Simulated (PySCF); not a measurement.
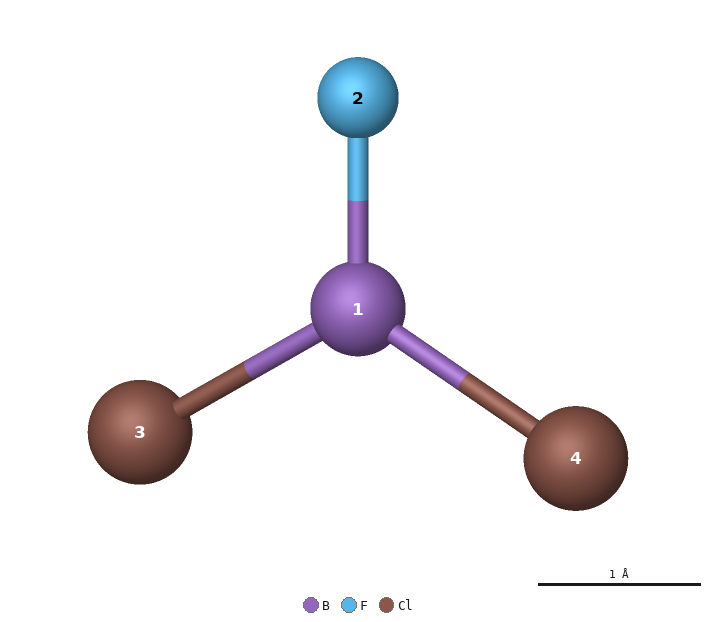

Orthographic view with a scale bar. Computed geometry: PBE0-D4/def2-TZVP optimisation. No frequency run is at hand to confirm it as a minimum.

Reconstruct the coordinates (Å) as seen: x to the right, y up, z towards the viewer, origin at the mean of the atomic positions.

```xyz
4
BCl2F
B    0.00   0.10   0.01
F    0.00   1.40   0.16
Cl  -1.35  -0.67  -0.78
Cl   1.35  -0.83   0.61
```

The PBE0-D4/def2-TZVP relaxation behind this (4 atoms in its input) took 32 s of wall time on 4 threads of Intel Xeon at 2.5 GHz. The host was shared with other jobs, which can slow a run.
